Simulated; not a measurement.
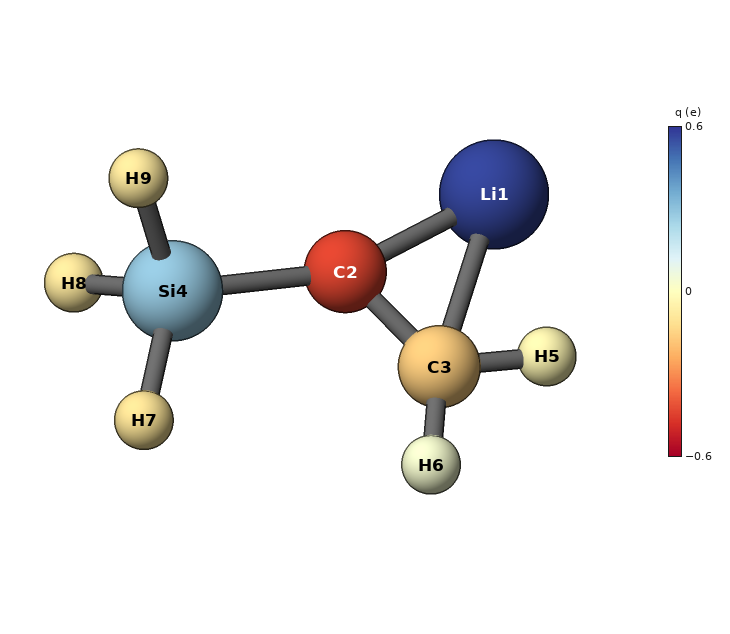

Atoms are coloured by their Mulliken charges. The geometry was computed by an optimisation with PBE-D4/def2-SVP. No frequency run is at hand to confirm it as a minimum. Level of theory: RKS PBE-D4/def2-SVP.

List the Mulliken charges.

```csv
atom,value (e)
Li1,0.56
C2,−0.43
C3,−0.16
Si4,0.29
H5,−0.03
H6,0.03
H7,−0.10
H8,−0.08
H9,−0.08
```

Mulliken values depend strongly on the basis set and can even reverse the polarity of a bond.

Timing: a run of the calculation behind this (9 atoms in its input) took 20 s of wall time on 2 threads of Arm Neoverse V2. The host was shared, and the program was a development build.
